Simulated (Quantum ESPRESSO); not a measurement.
# Band gap under strain: 1T-SbSeBr monolayer

Runs of 1T-SbSeBr monolayer, by PBE in Quantum ESPRESSO; each point is a run of its own. Spin–orbit coupling is left out.

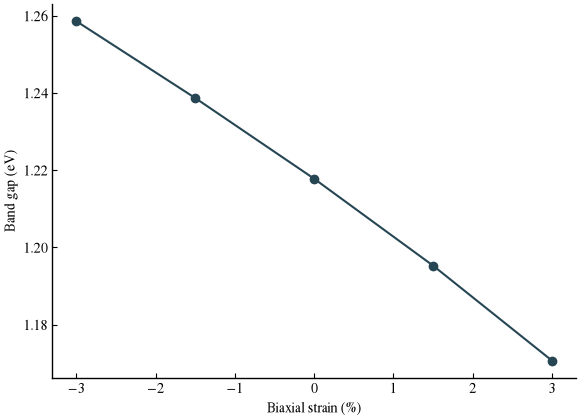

The gap is 1.22 eV in the starting cell, from which the strain counts, 1.26 eV at −3 % and 1.17 eV at +3 %. The gaps are taken between the mesh's k-points, so a finer mesh can make them a little smaller.

| Biaxial strain (%) | Band gap (eV) |
| --- | --- |
| −3 | 1.26 |
| −1.5 | 1.24 |
| 0 | 1.22 |
| 1.5 | 1.20 |
| 3 | 1.17 |

Unless a measurement is named, the values are calculated.

Cost of the run (Quantum ESPRESSO, whole script of 5 runs, PBE, SbSeBr, k-mesh 12×12×1, cutoff 40 Ry): 2 min of wall time on 4 MPI ranks of Arm Neoverse V2, shared host.

[This study's Quantum ESPRESSO runs used version 7.5.]
